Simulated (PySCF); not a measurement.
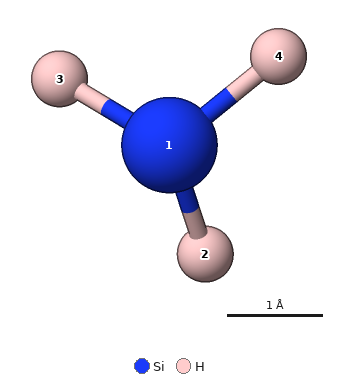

The starting structure (ball-and-stick view, seen at a tilt; atoms are numbered from 1 in the order of the input). Bond lengths as drawn: H–Si 1.48 to 1.50 Å.

**Geometry relaxation of SiH3**

System: SiH3, multiplicity 2.
Method: PBE0/def2-TZVP, UKS, dispersion D4 (PySCF 2.14.0).

Figures and captions count atoms from 1; the log counts them from 0 in places.

**Input (job.py)**
```python
from pyscf import gto, dft
from pyscf.geomopt.geometric_solver import kernel as optimise

mol = gto.Mole()
mol.atom = '''
Si       0.085479       0.783197      -0.148955
H       -0.616634       1.103888      -1.425832
H       -0.629777       1.520563       0.947054
H        1.465949       1.307210      -0.246210
'''
mol.spin = 1
mol.verbose = 3
mol.max_memory = 1860
mol.basis = 'def2-tzvp'
mol.build()

mf = dft.UKS(mol)
mf.xc = 'pbe0'
mf = mf.density_fit(auxbasis='def2-universal-jkfit')
mf.conv_tol = 1e-09
mf.grids.level = 4
mf.disp = 'd4'
mf.max_cycle = 100
converged, mol_eq = optimise(mf, maxsteps=80)
print('converged:', converged)
print(mol_eq.tostring())

mf.reset(mol_eq)
mol = mol_eq
mf.kernel()
e_final = mf.e_tot
print('E = %.10f Eh' % e_final)
```

Run on 1 thread of Arm Neoverse V2, 24 GiB of memory available, shared host.

Command:
```bash
OMP_NUM_THREADS=1 python job.py
```

**Output**
```
#|     Arguments passed to driver run_optimizer():      |#
customengine              <pyscf.geomopt.geometric_solver.PySCFEngine object>
maxiter                   80
----------------------------------------------------------
Custom engine selected.
Bonds will be generated from interatomic distances less than 1.20 times sum of covalent radii
12 internal coordinates being used (instead of 12 Cartesians)
Internal coordinate system (atoms numbered from 1):
Distance 1-2
Distance 1-3
Distance 1-4
Angle 2-1-3
Angle 2-1-4
Angle 3-1-4
Translation-X 1-4
Translation-Y 1-4
Translation-Z 1-4
Rotation-A 1-4
Rotation-B 1-4
Rotation-C 1-4
<class 'geometric.internal.Distance'> : 3
<class 'geometric.internal.Angle'> : 3
<class 'geometric.internal.TranslationX'> : 1
<class 'geometric.internal.TranslationY'> : 1
<class 'geometric.internal.TranslationZ'> : 1
<class 'geometric.internal.RotationA'> : 1
<class 'geometric.internal.RotationB'> : 1
<class 'geometric.internal.RotationC'> : 1
> ===== Optimization Info: ====
> Job type: Energy minimization
> Maximum number of optimization cycles: 80
> Initial / maximum trust radius (Angstrom): 0.100 / 0.300
> Convergence Criteria:
> Will converge when all 5 criteria are reached:
>  |Delta-E| < 1.00e-06
>  RMS-Grad  < 3.00e-04
>  Max-Grad  < 4.50e-04
>  RMS-Disp  < 1.20e-03
>  Max-Disp  < 1.80e-03
> === End Optimization Info ===

Geometry optimization cycle 1
Cartesian coordinates (Angstrom)
 Atom        New coordinates             dX        dY        dZ
  Si   0.085479   0.783197  -0.148955    0.000000 -0.000000  0.000000
   H  -0.616634   1.103888  -1.425832    0.000000 -0.000000  0.000000
   H  -0.629777   1.520563   0.947054    0.000000  0.000000  0.000000
   H   1.465949   1.307210  -0.246210   -0.000000  0.000000  0.000000

WARN: Mole.unit (angstrom) is changed to Bohr

WARN: HOMO -0.181896557088532 >= LUMO -0.18189655708853

converged SCF energy = -291.108826772666  <S^2> = 0.75265683  2S+1 = 2.0026551
--------------- DFUKS_Scanner gradients ---------------
         x                y                z
0 Si     0.0062896106    -0.0108366351    -0.0003204743
1 H    -0.0000070504     0.0038824176    -0.0000146371
2 H    -0.0020309914     0.0050587428     0.0010862161
3 H    -0.0042515552     0.0018953869    -0.0007511905
----------------------------------------------
cycle 1: E = -291.108826773  dE = -291.109  norm(grad) = 0.0150099
Step    0 : Gradient = 7.505e-03/1.253e-02 (rms/max) Energy = -291.1088267727
Hessian Eigenvalues: 5.00000e-02 5.00000e-02 5.00000e-02 ... 1.67670e-01 1.72166e-01 1.77834e-01

Geometry optimization cycle 2
Cartesian coordinates (Angstrom)
 Atom        New coordinates             dX        dY        dZ
  Si   0.077791   0.845918  -0.159152   -0.007688  0.062721 -0.010197
   H  -0.633403   1.078061  -1.447073   -0.016769 -0.025827 -0.021241
   H  -0.637071   1.502109   0.969949   -0.007294 -0.018454  0.022895
   H   1.497699   1.288773  -0.237663    0.031750 -0.018437  0.008547
converged SCF energy = -291.109777607694  <S^2> = 0.75300015  2S+1 = 2.0029979
--------------- DFUKS_Scanner gradients ---------------
         x                y                z
0 Si     0.0002308131    -0.0007069391     0.0004480871
1 H    -0.0007139926     0.0001846034    -0.0009193856
2 H    -0.0007215869     0.0003355122     0.0006149507
3 H     0.0012047554     0.0001869786    -0.0001436833
----------------------------------------------
cycle 2: E = -291.109777608  dE = -0.000950835  norm(grad) = 0.00215903
Step    1 : Displace = 4.426e-02/6.401e-02 (rms/max) Trust = 1.000e-01 (=) Grad = 1.080e-03/1.228e-03 (rms/max) E (change) = -291.1097776077 (-9.508e-04) Quality = 1.009
Hessian Eigenvalues: 5.00000e-02 5.00000e-02 5.00000e-02 ... 1.68346e-01 1.73840e-01 1.91034e-01

Geometry optimization cycle 3
Cartesian coordinates (Angstrom)
 Atom        New coordinates             dX        dY        dZ
  Si   0.076732   0.845715  -0.159664   -0.001060 -0.000203 -0.000512
   H  -0.630921   1.078129  -1.445376    0.002483  0.000068  0.001697
   H  -0.633704   1.501805   0.968130    0.003367 -0.000304 -0.001819
   H   1.492910   1.289206  -0.237028   -0.004790  0.000433  0.000635
converged SCF energy = -291.109789875238  <S^2> = 0.75299651  2S+1 = 2.0029943
--------------- DFUKS_Scanner gradients ---------------
         x                y                z
0 Si     0.0000438018     0.0000604357     0.0001147720
1 H    -0.0000257822     0.0000304586     0.0000910961
2 H    -0.0000273041    -0.0000612776    -0.0001682021
3 H     0.0000092919    -0.0000294655    -0.0000377037
----------------------------------------------
cycle 3: E = -291.109789875  dE = -1.22675e-05  norm(grad) = 0.000252593
Step    2 : Displace = 3.491e-03/4.843e-03 (rms/max) Trust = 1.414e-01 (+) Grad = 1.263e-04/1.811e-04 (rms/max) E (change) = -291.1097898752 (-1.227e-05) Quality = 0.993
Hessian Eigenvalues: 5.00000e-02 5.00000e-02 5.00000e-02 ... 1.69392e-01 1.75401e-01 2.07266e-01

Geometry optimization cycle 4
Cartesian coordinates (Angstrom)
 Atom        New coordinates             dX        dY        dZ
  Si   0.076387   0.845774  -0.159915   -0.000344  0.000059 -0.000250
   H  -0.630685   1.077862  -1.446126    0.000236 -0.000268 -0.000750
   H  -0.633175   1.501911   0.968890    0.000528  0.000106  0.000760
   H   1.492489   1.289302  -0.236786   -0.000420  0.000096  0.000243
converged SCF energy = -291.109790223984  <S^2> = 0.75299752  2S+1 = 2.0029953
--------------- DFUKS_Scanner gradients ---------------
         x                y                z
0 Si     0.0000677883     0.0000235211     0.0000120616
1 H    -0.0000112176     0.0000080479     0.0000275413
2 H    -0.0000299869    -0.0000076097    -0.0000273926
3 H    -0.0000265768    -0.0000238102    -0.0000122486
----------------------------------------------
cycle 4: E = -291.109790224  dE = -3.48747e-07  norm(grad) = 9.68187e-05
```

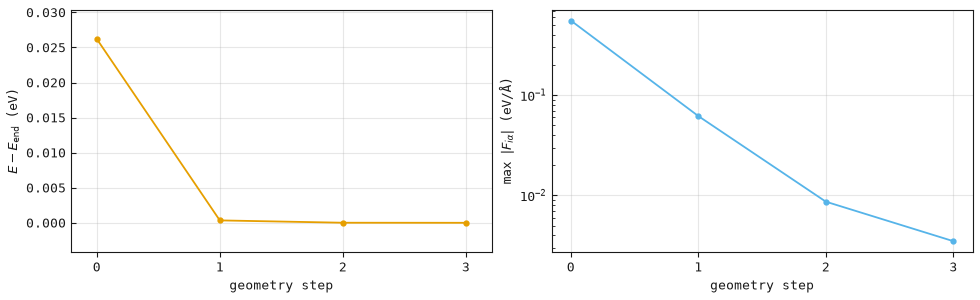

Progress of the relaxation, step by step (steps are counted from 0).

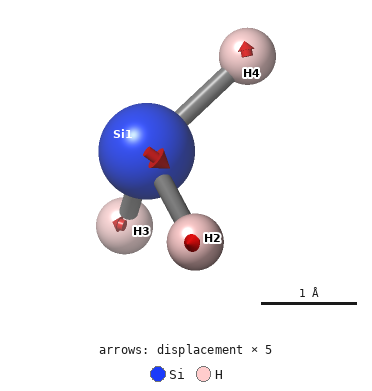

The starting structure with the displacements as red arrows, magnified 5 times (ball-and-stick view, seen at a tilt). The two geometries are laid on each other by the best rigid fit. The energy falls by 0.026 eV in 3 geometry steps. The largest force component goes from 0.56 to 0.0035 eV/Å. Si1 moves most after the best rigid fit: 0.064 Å. By element the largest moves are Si 0.064 Å, H 0.036 Å. Distances before and after: Si1–H3 1.502 → 1.486 Å, Si1–H4 1.480 → 1.486 Å, Si1–H2 1.492 → 1.486 Å. Among the angles that change: H2–Si1–H3 107.1° → 111.2°, H2–Si1–H4 107.9° → 111.2°, H3–Si1–H4 108.6° → 111.3°. (Atoms are counted from 1 in the order of the input.)

```
Step    3 : Displace = 7.046e-04/9.360e-04 (rms/max) Trust = 2.000e-01 (+) Grad = 4.841e-05/7.276e-05 (rms/max) E (change) = -291.1097902240 (-3.487e-07) Quality = 1.284
Hessian Eigenvalues: 5.00000e-02 5.00000e-02 5.00000e-02 ... 1.69392e-01 1.75401e-01 2.07266e-01
Converged! =D

converged: True
Si          0.07638731        0.84577442       -0.15991487
H          -0.63068488        1.07786152       -1.44612585
H          -0.63317535        1.50191103        0.96888983
H           1.49248949        1.28930184       -0.23678552

WARN: HOMO -0.173249026860463 >= LUMO -0.173249026860461

converged SCF energy = -291.109790223984  <S^2> = 0.75299742  2S+1 = 2.0029952
E = -291.1097902240 Eh
```

**Trajectory as extended XYZ (Å, eV, eV/Å), 4 frames, from step=0 to step=3**
```
4
Properties=species:S:1:pos:R:3:forces:R:3 step=0 energy=-7921.47472
Si    0.0855    0.7832   -0.1490   -0.3234   0.5572   0.0165
H    -0.6166    1.1039   -1.4258    0.0004  -0.1996   0.0008
H    -0.6298    1.5206    0.9471    0.1044  -0.2601  -0.0559
H     1.4659    1.3072   -0.2462    0.2186  -0.0975   0.0386
4
Properties=species:S:1:pos:R:3:forces:R:3 step=1 energy=-7921.50060
Si    0.0778    0.8459   -0.1592   -0.0119   0.0364  -0.0230
H    -0.6334    1.0781   -1.4471    0.0367  -0.0095   0.0473
H    -0.6371    1.5021    0.9699    0.0371  -0.0173  -0.0316
H     1.4977    1.2888   -0.2377   -0.0620  -0.0096   0.0074
4
Properties=species:S:1:pos:R:3:forces:R:3 step=2 energy=-7921.50093
Si    0.0767    0.8457   -0.1597   -0.0023  -0.0031  -0.0059
H    -0.6309    1.0781   -1.4454    0.0013  -0.0016  -0.0047
H    -0.6337    1.5018    0.9681    0.0014   0.0032   0.0086
H     1.4929    1.2892   -0.2370   -0.0005   0.0015   0.0019
4
Properties=species:S:1:pos:R:3:forces:R:3 step=3 energy=-7921.50094
Si    0.0764    0.8458   -0.1599   -0.0035  -0.0012  -0.0006
H    -0.6307    1.0779   -1.4461    0.0006  -0.0004  -0.0014
H    -0.6332    1.5019    0.9689    0.0015   0.0004   0.0014
H     1.4925    1.2893   -0.2368    0.0014   0.0012   0.0006
```

**Results in brief**

| quantity | value |
| --- | --- |
| outcome | converged |
| total energy | −291.109790 hartree |
| dispersion energy | −0.001030 hartree |
| basis functions | 55 |
| ⟨S²⟩ | 0.753 |
| dipole moment | 0.03 D |
| wall time | 18 s |
| peak memory | 0.58 GiB |
